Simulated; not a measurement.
```xyz
11

C    -1.1075   -1.1337    0.6000
C     0.1871   -1.5769    1.2746
F     0.3397    0.6302    3.0746
Si    1.2210   -0.1828    1.9583
H    -1.7625   -0.6043    1.3023
H    -1.6690   -1.9904    0.2071
H    -0.9120   -0.4562   -0.2409
H     0.8257   -2.1335    0.5703
H    -0.0225   -2.2747    2.0989
H     1.5872    0.7957    0.8952
H     2.4428   -0.6964    2.6386
```

Geometry: PBE0-D3(BJ)/pcseg-1.

Method: isolated molecule in a Gaussian basis; Kohn-Sham density functional theory, functional PBE0.

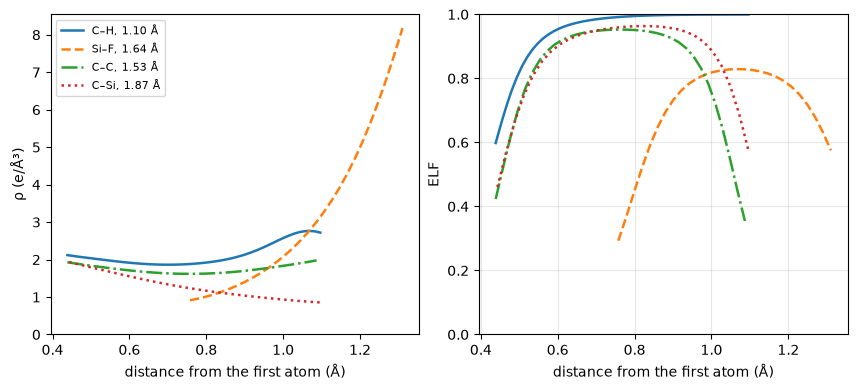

C2H7FSi. Electron density and ELF along straight lines between neighbouring atoms. The curves leave out the atomic cores.

**Compare the contacts.**

C–H (1.10 Å): ρ at the midpoint is about 2 e/Å³; the ELF climbs to about 1 towards the hydrogen, as it does in any bond to H (an ordinary covalent bond to hydrogen).
Si–F (1.64 Å): ρ at the midpoint is about 1.1 e/Å³; the ELF peaks at about 0.85 in the valence shell of F, 0.6 Å from its nucleus, and is about 0.50 at the midpoint.
C–C (1.53 Å): ρ is about 1.6 e/Å³ halfway; the ELF peaks at about 0.95 between the atoms (localised, covalent bonding).
C–Si (1.87 Å): ρ is about 1 e/Å³ halfway; the ELF peaks at about 0.95 between the atoms; localised, covalent bonding.

Run time: the run behind this (11 atoms in its input) took 5.7 s of wall time on 2 threads of Arm Neoverse V2. Command: `dft run input.yaml --threads 2 --pin off --max-ram 4350MiB --events-out events.jsonl --progress --plain --runs-dir runs`. The host was shared with other jobs. The program was a development build.
